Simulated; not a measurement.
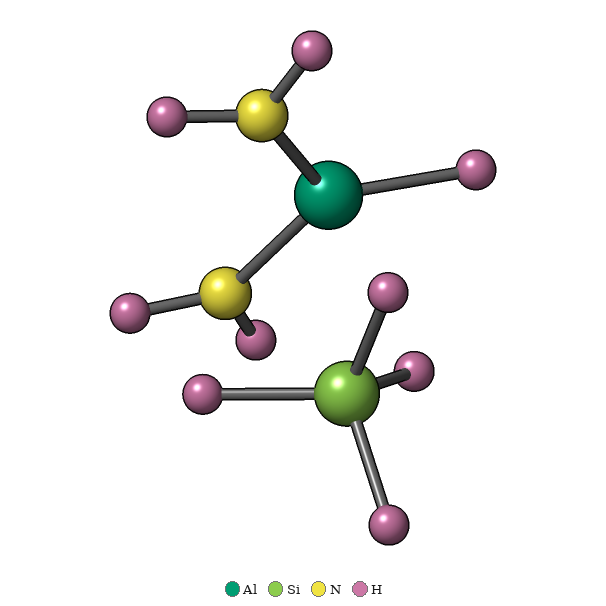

Sticks follow a distance rule. Harmonic vibrations computed with RKS PBE0-D4/def2-TZVP at a stationary point of the same level.

**Minimum or transition state?**

A minimum: no imaginary frequency, and the lowest mode lies at 44 cm⁻¹.

**List the wavenumbers.**

33 modes: 44, 74, 101, 131, 202, 233, 273, 308, 342, 361, 386, 514, 540, 677, 713, 770, 869, 892, 901, 912, 961, 981, 1564, 1573, 1945, 2185, 2216, 2253, 2263, 3611, 3615, 3701, 3705 cm⁻¹.

The PBE0-D4/def2-TZVP vibrational analysis behind this (13 atoms in its input) needed 2.9 min (wall time) on 4 threads (processor not recorded). The program was a development build.
